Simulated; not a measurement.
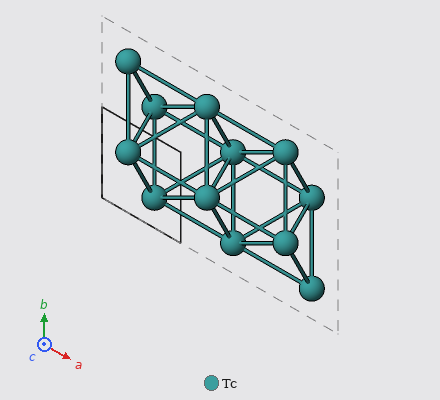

Tc (P6_3/mmc, No. 194): the input geometry of a calculation.

```cif
data_structure
_symmetry_space_group_name_H-M 'P 1'
_symmetry_Int_Tables_number 1
_cell_length_a 2.7527
_cell_length_b 2.7527
_cell_length_c 4.4009
_cell_angle_alpha 90.000
_cell_angle_beta 90.000
_cell_angle_gamma 120.000
_cell_volume 28.88
loop_
_atom_site_label
_atom_site_type_symbol
_atom_site_fract_x
_atom_site_fract_y
_atom_site_fract_z
_atom_site_occupancy
Tc1 Tc 0.33333 0.66667 0.75000 1
Tc2 Tc 0.66667 0.33333 0.25000 1
```

Question: What will an integrated-DPC-like image along [001] show? Simulated as the projected potential of neutral atoms (B = 0.8 Å²) blurred by a 0.78 Å probe, the thin-sample limit of integrated differential phase contrast. The display is stretched by a gamma of 0.8; percentages refer to the linear signal. Shot noise and the speckle of an amorphous layer were added.

Answer: The columns repeat on a hexagonal net with a repeat of 2.75 Å (plane group p6mm). All columns are alike (Tc). The shortest distance between visible columns is 1.59 Å in projection. Along the beam the structure repeats every 4.40 Å (by the cell; the image doesn't show it).

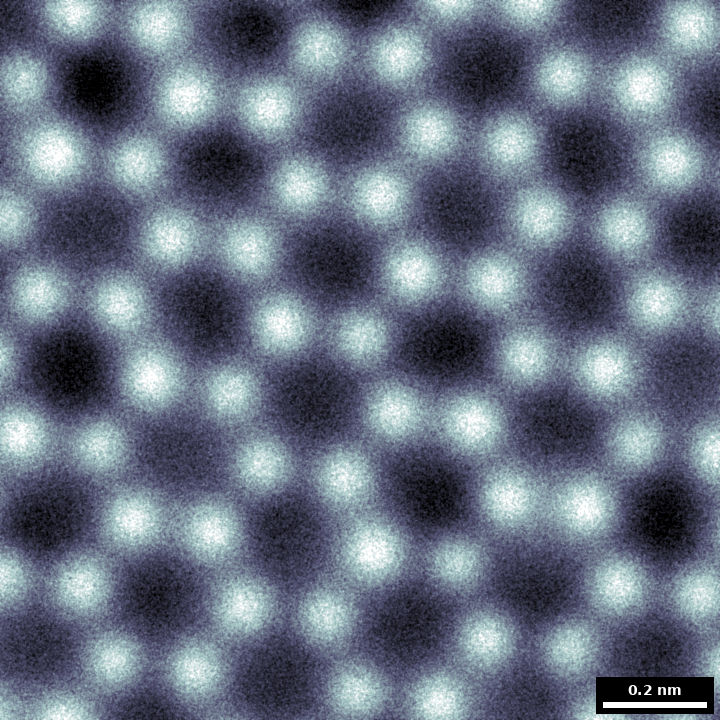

The simulated image.

Time and hardware: a run of the calculation behind this (2 atoms in its input, 2 SCF iterations) took 56 s (wall time) on 4 threads (processor not recorded). The program was a development build.
